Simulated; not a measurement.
# 1T-FeClI monolayer in a perpendicular field

What dipole does a perpendicular field induce in the 1T-FeClI monolayer? A positive field points along +c.

Method: plane-wave DFT, PBE-D3(BJ), built-in PAW (set soft_1); PAW set soft_1.

**1. Starting point**

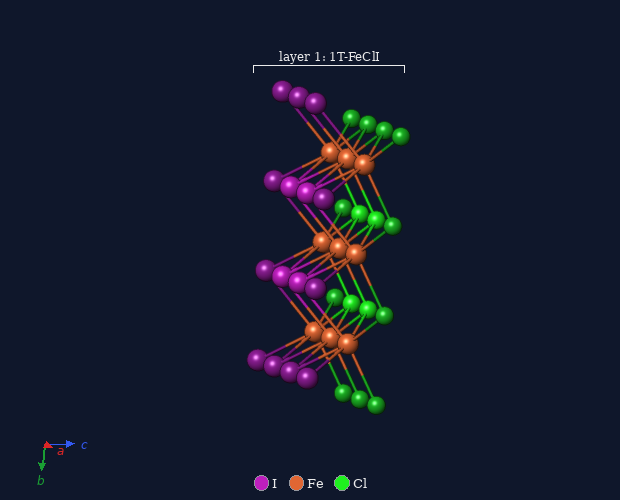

Start, viewed from the side, with the c axis across the page; iodine pink, iron orange, chlorine green. 2×2×1 cells are drawn. Some periodic images of atoms are drawn too.

The cell holds 3 atoms: 1 I, 1 Fe and 1 Cl. Cell: a = 3.604 Å, b = 3.604 Å, c = 36.229 Å, α = 90.0°, β = 90.0°, γ = 120.0°. Vacuum lies along c.

**2. Relaxing the slab**

The starting cell is a guess, so the in-plane lattice and the atoms are relaxed first, with the slab cut off from its images along the normal.

File input.yaml:

```yaml
crystal:
  lattice:
    - [3.603982, 0.0, 0.0]
    - [-1.801991, 3.1211399668, 0.0]
    - [0.0, 0.0, 36.2293845382]
  atoms:
    - { symbol: I, position: [0.6666666667, 0.3333333333, 0.46371199] }
    - { symbol: Fe, position: [0.0, 0.0, 0.509628601], spin: 4.0 }
    - { symbol: Cl, position: [0.3333333333, 0.6666666667, 0.53628801] }
  periodic: [true, true, false]
magnetization:
  spin_polarized: true
kpoints:
  mp_grid: { grid: [12, 12, 1] }
hamiltonian:
  xc: pbe
  dispersion: d3bj
  pseudopotentials: { kind: paw, paw: { folder: soft_1 } }
scf:
  occupations: { method: fermi_dirac, width: 0.05 }
  convergence: { dr2_threshold: 1.0e-09 }
relax:
  f_tol: 0.004
  max_steps: 90
  cell: {}
output:
  write_potential: true
  write_density: true
  volumetric_format: npy
```

The run is started by

```bash
$ dft run input.yaml --threads 2 --pin off --max-ram 3072MiB --backend cpu --events-out ev --progress --plain --runs-dir out
```

Numbers of over 12 decimals in the logs are rounded to 6 here.

The log of the run:

```text
Warning: relax.cell: scf.convergence.dr2_threshold = 1e-9 eV is looser than the 1.88086177887e-10 eV advised for a relaxation that steers and ends on the stress (1e-10 eV for each atom of the cell: 3, times the square of relax.cell.stress_2d_tol = 0.05 N/m over 12.6 Å (the atoms' height at the walk's start and 5 Å past either face), 3.959e-2 GPa, over a crystal's default 0.05). What an SCF threshold leaves in a stress goes as its square root, and in the free energy as the threshold itself, and one threshold admits the most on a small cell: [figures from the program's tests cut] Set scf.convergence.dr2_threshold to 1.88086177887e-10 eV or tighter. [rest of the remark cut]
Engine: dft, aarch64-unknown-linux-gnu
Pseudopotentials: kind: paw
Pseudopotential: I, paw, valence charge 17, recommended cutoff 420 eV (normal), soft_1/I.paw
Pseudopotential: Fe, paw, valence charge 16, recommended cutoff 420 eV (normal), soft_1/Fe.paw
Pseudopotential: Cl, paw, valence charge 7, recommended cutoff 420 eV (normal), soft_1/Cl.paw
Functional definition: PBE
  parameter kappa = 0.804
  parameter beta = 0.066725
  exchange = pbe_x(kappa = kappa, mu = beta*pi^2/3)
  correlation = pbe_c(beta = beta)
Crystal: 3 atoms, lattice volume = 407.527 Å³
Basis set: ecut = 420 eV, 7861 PW (Γ), exchange–correlation on 50×50×486 points (8 copies of the dense FFT grid, shifted against one another)
Bands: 27, of which v1, the nominal top of the filled ones, is band 20 counted from 1 (19 counted from 0)
Symmetry: 6 space group operations
Space group: P3m1 (ITA 156), of the structure as read, at distance tolerance 7.4e-5 Å
Magnetic group: BNS 156.49 (UNI 1279), of the structure as read, at distance tolerance 7.4e-5 Å
k-points: 19 of 144 (time reversal used)
Non-local potential: I, projectors of the file, l = 0: 2, l = 1: 2, l = 2: 2, l = 3: 1
Non-local potential: Fe, projectors of the file, l = 0: 3, l = 1: 2, l = 2: 3, l = 3: 1
Non-local potential: Cl, projectors of the file, l = 0: 2, l = 1: 2, l = 2: 1
PAW form: soft (Blöchl's): semilocal exchange-correlation on the pseudo side does not see the compensation charge
PAW one-centre angular grid: I, 590 points (default); XC on 64 Gauss nodes
PAW one-centre angular grid: Fe, 590 points (default); XC on 64 Gauss nodes
PAW one-centre angular grid: Cl, 110 points (default); XC on 64 Gauss nodes
Initial density: superposition of atomic densities (neutral atoms: chi_scale 0, normalization atom)
Starting moments: Σ|m| = 4 μB on 1 of 3 sites
Initial wavefunctions: pseudopotential atomic-orbital guess
Functional: x = pbe(κ = 0.804, μ = 0.219515), c = pbe(β = 0.066725)
iter 1 solved again at ethr=1.04e-3 eV; its pass at ethr=3.10e-3 eV (dr2=4.14e-1 eV) is discarded
SCF iter   1: F=—  HF=-13073.248672 eV  |F-HF|=—  |Δ(HF+E_count)|=         —  Δρ=6.51e-3 (↑5.58e-3 ↓6.51e-3)  dr2=4.19e-1  dr2_m=5.09e-2  M=4.000 μB ∫|m|=4.007 μB  β_m=0.30  ethr=1.04e-3  ⟨swp⟩=1.8  Hψ=11503  notcnv=0
Mixer restart at iter 1: flushing history
preconditioner: auto → LDOS  [metal: Δε(μ)=0.048 eV  Ē_g=10.539 eV  σ=0.050 eV  W_gap=0.24  n_scr=20 (ndim 8)  ℏωp=8.6 eV  f_vac=0.816  D(μ)=1.74/eV (n_scr^D=10)]
spin=Collinear: LDOS preconditioning applied to the charge; magnetization (m = ρ↑ − ρ↓) channel mixes plain (no charge-response kernel on spin).
SCF iter   2: F=—  HF=-13073.591856 eV  |F-HF|=—  |Δ(HF+E_count)|=   3.43e-1  Δρ=4.54e-3 (↑4.29e-3 ↓4.54e-3)  dr2=1.40e-1  dr2_m=3.51e-2  M=3.997 μB ∫|m|=4.006 μB  β_m=0.42  ethr=1.04e-3  ⟨swp⟩=4.7  Hψ=2626  notcnv=0  defer=22
SCF iter   3: F=—  HF=-13073.964546 eV  |F-HF|=—  |Δ(HF+E_count)|=         —  Δρ=5.26e-3 (↑5.26e-3 ↓4.54e-3)  dr2=3.98e-2  dr2_m=7.64e-2  M=3.844 μB ∫|m|=3.859 μB  β_m=0.42  ethr=3.51e-4  ⟨swp⟩=4.7  Hψ=2650  notcnv=0  defer=58
SCF iter   4: F=—  HF=-13074.022175 eV  |F-HF|=—  |Δ(HF+E_count)|=         —  Δρ=3.72e-3 (↑3.72e-3 ↓3.50e-3)  dr2=9.08e-3  dr2_m=4.33e-2  M=3.827 μB ∫|m|=3.844 μB  β_m=0.42  ethr=9.95e-5  ⟨swp⟩=2.9  Hψ=1847  notcnv=0  defer=61
SCF iter   5: F=—  HF=-13074.055628 eV  |F-HF|=—  |Δ(HF+E_count)|=   3.35e-2  Δρ=2.62e-3 (↑2.62e-3 ↓2.51e-3)  dr2=4.00e-3  dr2_m=2.21e-2  M=3.812 μB ∫|m|=3.832 μB  β_m=0.69  ethr=2.27e-5  ⟨swp⟩=2.8  Hψ=1893  notcnv=0  defer=61
SCF iter   6: F=—  HF=-13074.078425 eV  |F-HF|=—  |Δ(HF+E_count)|=   2.28e-2  Δρ=4.51e-4 (↑1.63e-4 ↓4.51e-4)  dr2=6.20e-4  dr2_m=2.63e-4  M=3.766 μB ∫|m|=3.793 μB  β_m=0.71  ethr=9.99e-6  ⟨swp⟩=3.4  Hψ=2567  notcnv=0  defer=62
SCF iter   7: F=—  HF=-13074.078559 eV  |F-HF|=—  |Δ(HF+E_count)|=   1.34e-4  Δρ=1.19e-4 (↑1.19e-4 ↓9.40e-5)  dr2=1.06e-4  dr2_m=2.66e-5  M=3.765 μB ∫|m|=3.792 μB  β_m=0.75  ethr=1.55e-6  ⟨swp⟩=3.2  Hψ=2204  notcnv=0  defer=61
SCF iter   8: F=—  HF=-13074.078740 eV  |F-HF|=—  |Δ(HF+E_count)|=   1.81e-4  Δρ=7.80e-5 (↑7.80e-5 ↓5.72e-5)  dr2=4.98e-5  dr2_m=3.81e-6  M=3.766 μB ∫|m|=3.793 μB  β_m=0.64  ethr=2.66e-7  ⟨swp⟩=3.0  Hψ=1997  notcnv=0  defer=61
SCF iter   9: F=—  HF=-13074.078734 eV  |F-HF|=—  |Δ(HF+E_count)|=   5.96e-6  Δρ=2.38e-5 (↑1.06e-5 ↓2.38e-5)  dr2=3.01e-6  dr2_m=6.99e-7  M=3.767 μB ∫|m|=3.793 μB  β_m=0.76  ethr=1.24e-7  ⟨swp⟩=3.2  Hψ=2016  notcnv=0  defer=61
SCF iter  10: F=—  HF=-13074.078739 eV  |F-HF|=—  |Δ(HF+E_count)|=   5.77e-6  Δρ=4.61e-6 (↑3.30e-6 ↓4.61e-6)  dr2=5.31e-7  dr2_m=1.32e-8  M=3.767 μB ∫|m|=3.793 μB  β_m=0.70  ethr=7.53e-9  ⟨swp⟩=3.1  Hψ=2188  notcnv=0  defer=61
SCF iter  11: F=—  HF=-13074.078739 eV  |F-HF|=—  |Δ(HF+E_count)|=   3.47e-8  Δρ=1.58e-6 (↑1.58e-6 ↓1.42e-6)  dr2=1.90e-8  dr2_m=3.82e-9  M=3.767 μB ∫|m|=3.793 μB  β_m=0.70  ethr=1.33e-9  ⟨swp⟩=3.5  Hψ=2093  notcnv=0  defer=61
SCF iter  12: F=—  HF=-13074.078739 eV  |F-HF|=—  |Δ(HF+E_count)|=   1.60e-8  Δρ=6.24e-7 (↑5.87e-7 ↓6.24e-7)  dr2=9.23e-10  dr2_m=1.10e-9  M=3.766 μB ∫|m|=3.793 μB  β_m=0.85  ethr=4.76e-11  ⟨swp⟩=3.4  Hψ=2086  notcnv=0  defer=61
SCF iter  13: F=—  HF=-13074.078739 eV  |F-HF|=—  |Δ(HF+E_count)|=   8.28e-9  Δρ=1.42e-7 (↑1.42e-7 ↓1.35e-7)  dr2=9.87e-11  dr2_m=2.83e-11  M=3.766 μB ∫|m|=3.793 μB  β_m=0.81  ethr=2.31e-12  ⟨swp⟩=3.6  Hψ=2327  notcnv=0  defer=61
SCF iter  14: F=-13074.078739 eV  HF=-13074.078739 eV  |F-HF|=7.46e-11  |Δ(HF+E_count)|=  4.82e-10  Δρ=5.36e-8 (↑3.38e-8 ↓5.36e-8)  dr2=1.65e-11  dr2_m=3.35e-12  M=3.766 μB ∫|m|=3.793 μB  ethr=1.00e-12  ⟨swp⟩=8.1  Hψ=6746  notcnv=0
SCF 1 converged in 14 iterations: F = -13074.078739 eV  dr2 = 1.65e-11
  greatest PAW one-centre occupation: 1.002 electrons in one spin orbital (limit 2), on the Fe atom at site 1 (counted from 0), in its partial waves of l = 1
[...]
SCF iter   2: F=—  HF=-13074.748538 eV  |F-HF|=—  |Δ(HF+E_count)|=   3.70e-3  Δρ=4.04e-5 (↑4.04e-5 ↓2.96e-5)  dr2=6.64e-6  dr2_m=4.92e-7  M=3.999 μB ∫|m|=4.023 μB  β_m=0.53  ethr=2.32e-8  ⟨swp⟩=3.3  Hψ=2522  notcnv=0
SCF iter   3: F=—  HF=-13074.749119 eV  |F-HF|=—  |Δ(HF+E_count)|=   5.81e-4  Δρ=1.78e-5 (↑1.78e-5 ↓1.34e-5)  dr2=5.03e-7  dr2_m=2.37e-7  M=3.999 μB ∫|m|=4.023 μB  β_m=0.67  ethr=1.66e-8  ⟨swp⟩=2.6  Hψ=1652  notcnv=0
SCF iter   4: F=—  HF=-13074.749377 eV  |F-HF|=—  |Δ(HF+E_count)|=   2.58e-4  Δρ=3.36e-6 (↑3.36e-6 ↓1.92e-6)  dr2=3.92e-8  dr2_m=1.30e-8  M=3.999 μB ∫|m|=4.023 μB  β_m=0.74  ethr=1.26e-9  ⟨swp⟩=3.4  Hψ=2275  notcnv=0  defer=2
SCF iter   5: F=—  HF=-13074.749428 eV  |F-HF|=—  |Δ(HF+E_count)|=   5.12e-5  Δρ=1.43e-6 (↑1.43e-6 ↓4.48e-7)  dr2=8.44e-9  dr2_m=1.46e-9  M=3.999 μB ∫|m|=4.023 μB  β_m=0.63  ethr=9.81e-11  ⟨swp⟩=3.7  Hψ=2466  notcnv=0  defer=4
SCF iter   6: F=—  HF=-13074.749428 eV  |F-HF|=—  |Δ(HF+E_count)|=   5.23e-9  Δρ=7.83e-7 (↑7.83e-7 ↓1.98e-7)  dr2=2.56e-9  dr2_m=5.31e-10  M=3.999 μB ∫|m|=4.023 μB  β_m=0.51  ethr=2.11e-11  ⟨swp⟩=2.8  Hψ=1757  notcnv=0  defer=5
iter 7 met the thresholds in force, and the SCF goes on: an eigenvalue changes by 7.14 meV, over its tolerance of 0.05 meV (output.eigenvalues, Limitations)
SCF iter   7: F=-13074.749428 eV  HF=-13074.749428 eV  |F-HF|=1.12e-7  |Δ(HF+E_count)|=   7.48e-8  Δρ=1.92e-7 (↑1.92e-7 ↓1.17e-7)  dr2=1.16e-10  dr2_m=4.82e-11  M=3.999 μB ∫|m|=4.023 μB  β_m=0.51  ethr=2.50e-12  ⟨swp⟩=17.8  Hψ=8487  notcnv=0
iter 8 met the thresholds in force, and the SCF goes on: an eigenvalue changes by 3.82 meV, over its tolerance of 0.05 meV (output.eigenvalues, Limitations)
SCF iter   8: F=-13074.749428 eV  HF=-13074.749428 eV  |F-HF|=7.87e-9  |Δ(HF+E_count)|=   1.04e-7  Δρ=4.55e-8 (↑2.95e-8 ↓4.55e-8)  dr2=1.37e-11  dr2_m=3.09e-12  M=3.999 μB ∫|m|=4.023 μB  β_m=1.00  ethr=1.00e-12  ⟨swp⟩=10.8  Hψ=6363  notcnv=0
Mixer restart at iter 8: flushing history
iter 9 met the thresholds in force, and the SCF goes on: an eigenvalue changes by 0.13 meV, over its tolerance of 0.06 meV (output.eigenvalues, Limitations)
SCF iter   9: F=-13074.749428 eV  HF=-13074.749428 eV  |F-HF|=4.64e-10  |Δ(HF+E_count)|=   7.85e-9  Δρ=1.34e-7 (↑5.01e-8 ↓1.34e-7)  dr2=3.97e-10  dr2_m=8.24e-12  M=3.999 μB ∫|m|=4.023 μB  β_m=1.00  ethr=1.00e-12  ⟨swp⟩=9.5  Hψ=6216  notcnv=0  κ⁻¹=1.0e0(r=1)
SCF iter  10: F=-13074.749428 eV  HF=-13074.749428 eV  |F-HF|=4.37e-11  |Δ(HF+E_count)|=  9.46e-11  Δρ=2.68e-8 (↑6.84e-9 ↓2.68e-8)  dr2=7.13e-12  dr2_m=6.12e-13  M=3.999 μB ∫|m|=4.023 μB  ethr=1.00e-12  ⟨swp⟩=7.2  Hψ=5351  notcnv=0
WARN: dispersion: an atom stands within reach of a switch of its C6 between two reference coordination numbers of its element: through that C6 alone, e_disp changes by 0.025 eV or more while the distances to its neighbours run over a stretch of 0.05 Å that contains this geometry (sites counted from 0 in the run's list of atoms or, in a supercell that it derives, in that cell's: here a list of 3) — site 1 (Fe): coordination number 5.150 (about 4.86 to 5.43 with every neighbour 0.05 Å farther or nearer), switch near 5.393 between the references 1.648 (weight 1.00) and 9.138 (weight 0.00), e_disp changing by some 0.11 eV. [rest of the remark cut]
SCF 9 converged in 10 iterations: F = -13074.749428 eV  dr2 = 7.13e-12
relax step   9: F+E_penalty+E_count = -13074.74942827 eV  Δ(F+E_penalty+E_count) = -1.390e-3 eV  max|allowed force component| = 8.350e-4 eV/Å  Δτ_max = 0.0000 Å  P = -0.008 N/m  Ω = 442.188 Å³  fix = [c, alpha, beta]  reactions: c -0.000 N/m  stress off target by 8.06e-3 N/m on what of the cell is left free  SCF on the basis re-selected at this cell (its energy is not comparable with the rows above)  (10 SCF iters)
basis re-selected at this cell: Δ(F+E_penalty+E_count) = -1.390e-3 eV, ΔP = -0.008 N/m vs the last step (what re-selecting the basis moved, of the pressure what is left beyond the Pulay correction that the steps carried, after the strain that the cell walked since its last selection, with what the two solves' SCF thresholds leave and, on support functions, any second-order correction that the steps lacked; it is no measure of the basis error at this ecutwfc). The dense FFT grid was sized anew with the basis: this SCF ran on 27×27×243 points, the steps before it on 25×25×243, so part of this shift can come from that change (see relax.cell in the input reference). [rest of the remark cut]
WARN: The output density's exchange-correlation potential varies sharply where the density is thin. Do not read a vacuum level from v_tot or v_xc, or from such a field of the output density. On a cell that repeats whose density bears no net charge and no dipole along the vacuum's axis use v_es (v_loc + v_h of the components); under efield.dipole_correction with no amplitude use v_es + v_field, which holds any externa [...]
SCF converged after 10 iterations
an eigenvalue changed by more than its tolerance at an iteration that met the thresholds in force, so the SCF went on 3 times, its first undamped step at iteration 8: the last check found none over its tolerance
Magnetization: 3.9989 μB (21.9995 up, 18.0005 down)
Absolute magnetization: 4.0235 μB (∫|ρ↑−ρ↓|, with the PAW one-centre terms)
Spin contamination: 0.0162 ħ² per cell (⟨S²⟩ above its minimum at these occupations)
Per-site moments (μB) at R_I (Å): [(0.193594, 1.144004), (3.403434, 1.034275), (0.132304, 1.034275)]
Free energy (F): -13074.749428 eV
Harris-Foulkes:  -13074.749428 eV  (|F-HF|=4.37e-11)
Internal energy: -13074.728533 eV  (E = F + TS)
E sigma→0 (E₀):  -13074.738981 eV
Entropy (-TS):   -0.020895 eV (-6.965 meV/atom)
Fermi energy:    -5.063133 eV
--- Per-component energies (eV) ---
  E_band       = -1267.273812
  E_kinetic    = 634.840294
  E_local      = -95758.401911  (includes V_loc(G=0)·N_el)
  E_nonlocal   = 444.876190
  E_hartree    = 47218.835957
  E_xc         = -322.533415
  E_vxc        = -364.943789  (∫ρ·V_xc dr)
  E_paw        = -6828.376949  (= ΣΔE_a)
  E_vpaw       = -661.312822  (= ΣTr[D̂ρ^β])
  E_aug_tail   = -0.003445  (compensation charges beyond the density's cutoff)
  E_ewald      = 41536.734751
  E_disp       = -0.700004  (pairwise vdW)
  E_smearing   = -0.020895  (= −TS)
  E_closure    = -0.000000  (closes the sum)
  Σ components = -13074.749428   (vs F -13074.749428, Δ=0.00e0)
--- Forces (eV/Å), atoms counted from 1 ---
  atom   1  I      0.00000000    -0.00000000     0.00082236
  atom   2  Fe     0.00000000     0.00000000     0.00001259
  atom   3  Cl     0.00000000     0.00000000    -0.00083508
  max |Σ_I F_I| component: 1.28e-7 eV/Å
--- 2D stress c σ (N/m, compression-positive) ---
       -0.008061      -0.000000       0.000000
       -0.000000      -0.008061       0.000000
        0.000000       0.000000      -0.000000
  P = ½ c Tr σ = -0.0081 N/m
--- Band table (eV; the first three rows and the last of 38) ---
  k-point 0 ↑: bands = [... 16 lower, -8.0885, -7.7025, -7.1797, -7.1797, -5.2544, -5.2544, -2.2345, -0.7689, ... 3 higher]
  k-point 1 ↑: bands = [... 16 lower, -8.1309, -7.7466, -7.2283, -7.1840, -5.6180, -5.3235, -2.0096, -0.6295, ... 3 higher]
  k-point 2 ↑: bands = [... 16 lower, -8.1870, -7.7604, -7.2766, -7.2279, -6.3127, -5.4809, -1.4832, -0.3905, ... 3 higher]
  k-point 18 ↓: bands = [... 16 lower, -7.8885, -4.9683, -4.8174, -4.6609, -4.0250, -3.5501, -0.5892, 0.8585, ... 3 higher]
  the weakly bound empty levels are not read free of the cell's end (no_gap_told)
--- Relaxed structure (8 steps of the walk, 8 accepted, 1 SCFs on fresh bases) ---
  F+E_penalty+E_count = -13074.74942827 eV   max|allowed force component| = 8.350e-4 eV/Å   (the final SCF, on the basis selected at the relaxed cell)
  cell:  # Å, volume = 442.1882 Å³
    - [3.754117, 0, 0]
    - [-1.877058, 3.251161, 0]
    - [0, 0, 36.2293845382]
  atoms:
    - { symbol: I, position: [0.666667, 0.333333, 0.459774] }
    - { symbol: Fe, position: [0, 0, 0.507531] }
    - { symbol: Cl, position: [0.333333, 0.666667, 0.542324] }
```

Run time: 4 min. Hardware: 2 threads of Arm Neoverse V1, shared host; peak memory 0.85 GiB.

Relaxation path:

```
step  energy less that of the first step (eV)  largest force component (eV/Å)  volume (Å³)
   1                                   0.0000                          2.1364       407.53
   2                                  -0.3870                          1.0653       412.85
   3                                  -0.6210                          0.6690       427.53
   4                                  -0.6631                          0.2041       447.08
   5                                  -0.6685                          0.0540       445.00
   6                                  -0.6692                          0.0118       442.99
   7                                  -0.6693                          0.0044       442.07
   8                                  -0.6693                          0.0002       442.19
  9*                                  -0.6707                          0.0008       442.19
```

Relaxation steps marked * repeat the geometry before them on a plane-wave basis chosen anew for their cell, so energy and pressure can jump there.

The run keeps the 6 symmetry operations that it works with, so distortions that break them were not tested.

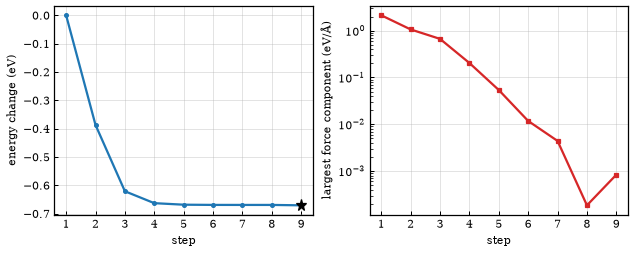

Energy and largest force along the relaxation. Stars mark steps on a basis chosen anew.

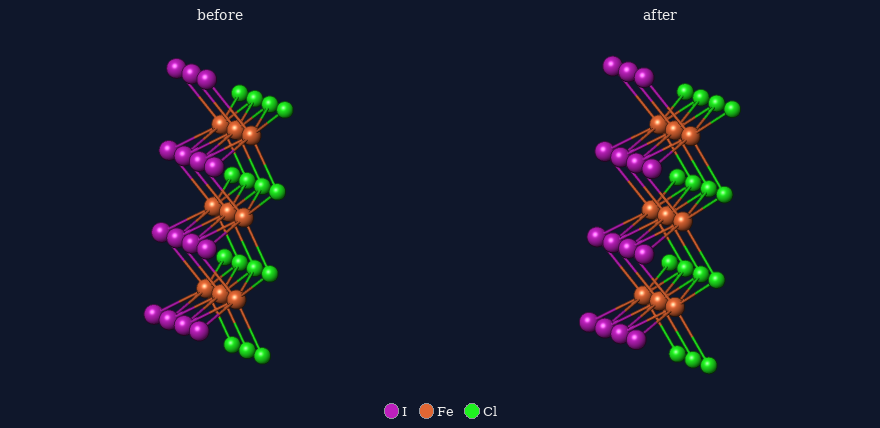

Before and after, at one scale.

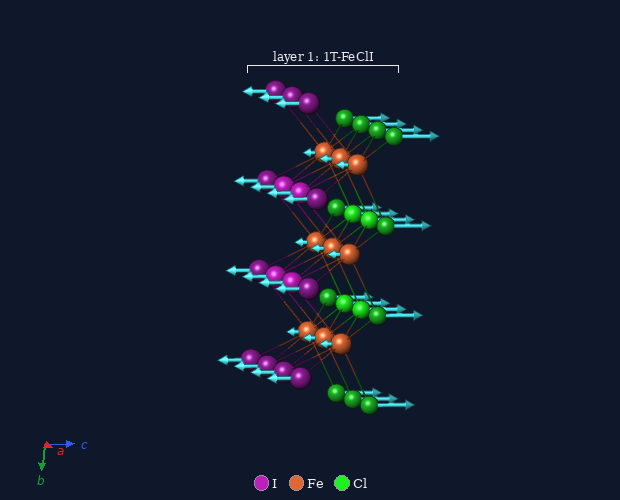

Displacements in the relaxation, exaggerated, measured against the changing cell; the longest in the cell stands for 0.22 Å. 2×2×1 cells are drawn. Some periodic images of atoms are drawn too.

| cell as run | before | after | change |
| --- | --- | --- | --- |
| a (Å) | 3.604 | 3.754 | +4.2 % |
| b (Å) | 3.604 | 3.754 | +4.2 % |

The atoms that moved most (Å, along periodic axes as changes of fractional coordinates times the final cell, across vacuum about the mean position):

```
atom     dx     dy      dz  length
 Cl3  0.000  0.000   0.219   0.219
  I1  0.000  0.000  -0.143   0.143
 Fe2  0.000  0.000  -0.076   0.076
```

The relaxed structure:

```cif
data_structure
_symmetry_space_group_name_H-M 'P 1'
_symmetry_Int_Tables_number 1
_cell_length_a 3.7541
_cell_length_b 3.7541
_cell_length_c 36.2294
_cell_angle_alpha 90.000
_cell_angle_beta 90.000
_cell_angle_gamma 120.000
_cell_volume 442.19
loop_
_atom_site_label
_atom_site_type_symbol
_atom_site_fract_x
_atom_site_fract_y
_atom_site_fract_z
_atom_site_occupancy
I1 I 0.66667 0.33333 0.45977 1
Fe2 Fe 0.00000 0.00000 0.50753 1
Cl3 Cl 0.33333 0.66667 0.54232 1
```

This step gave:

- energy at zero smearing: -13074.7390 eV
- total moment: 3.999 μB
- site moments: 0.1936, 3.403, 0.1323 μB

Site moment by atom:

| atom | site moment (μB) |
| --- | --- |
| I1 | 0.19 |
| Fe2 | 3.40 |
| Cl3 | 0.13 |

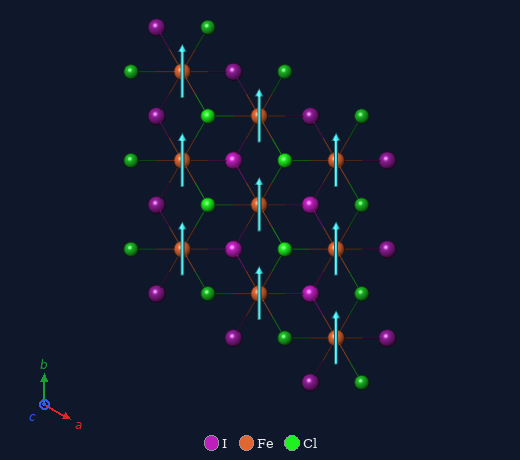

Site moment as arrows, the longest 3.40 μB. Up and down stand for the sign. Arrows give size and sign along the axis of quantisation, drawn up and down the page. 2×2×1 cells are drawn. Some periodic images of atoms are drawn too.

The lattice constant a goes from 3.604 to 3.754 Å.

(Continued in part 2 of 2.)

[Logs are printed without paths, hosts, clocks, repeated set-up lines and the standing remarks that a program may print on its own settings, such as how far it seeks lower states.]

[Hosts, paths, dates, database ids (printed as entryN), source tags and the programs' standing remarks are cut or masked in the printed files.]

[Maps of the electrostatic potential energy from the program leave out the sawtooth potential of an applied field or a dipole correction, so their vacuum need not be flat; planar profiles and work functions include it.]
